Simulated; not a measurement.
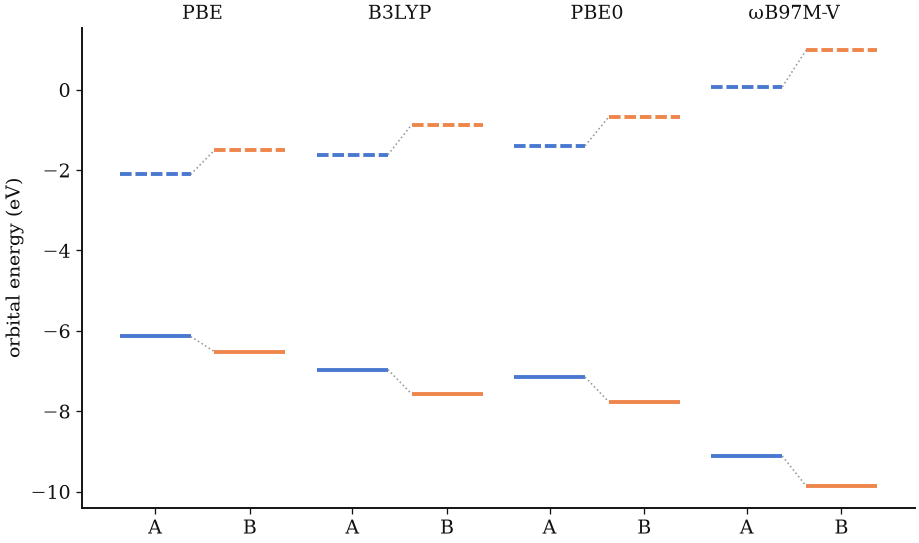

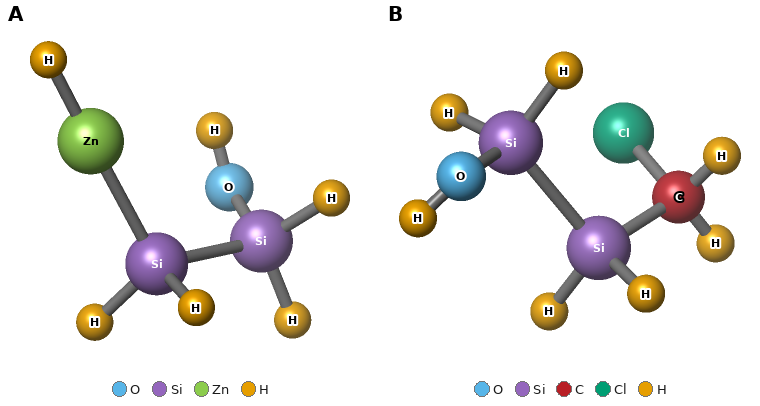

One change: A, ZnSi₂H₆O (SMILES O[SiH2][SiH2][ZnH]), becomes B, CH₇ClOSi₂ (SMILES O[SiH2][SiH2]CCl). ZnH on Si is replaced by CH₂Cl (bound through C). HOMO (solid) and LUMO (dashed) computed in def2-TZVPP at PBE0-D4/def2-TZVP geometries, both minima by their frequencies, gas phase. Empty levels above zero depend strongly on the basis.

What does the change do to HOMO and LUMO?

Answer. PBE: the HOMO falls by 0.37 eV, the LUMO rises by 0.60 eV, and the separation goes from 4.03 to 5.00 eV. B3LYP: the HOMO falls by 0.61 eV, the LUMO rises by 0.74 eV, and the separation goes from 5.34 to 6.70 eV. PBE0: the HOMO falls by 0.62 eV, the LUMO rises by 0.72 eV, and the separation goes from 5.75 to 7.09 eV. ωB97M-V: the HOMO falls by 0.74 eV, the LUMO rises by 0.92 eV, and the separation goes from 9.18 to 10.84 eV.

Do the functionals agree on the effect?

Answer. They agree on the direction for both levels; the HOMO shift lies between −0.74 and −0.37 eV and the LUMO shift between 0.60 and 0.92 eV, while the separations themselves differ by up to 5.8 eV between functionals.

Note: one conformer of each flexible molecule.
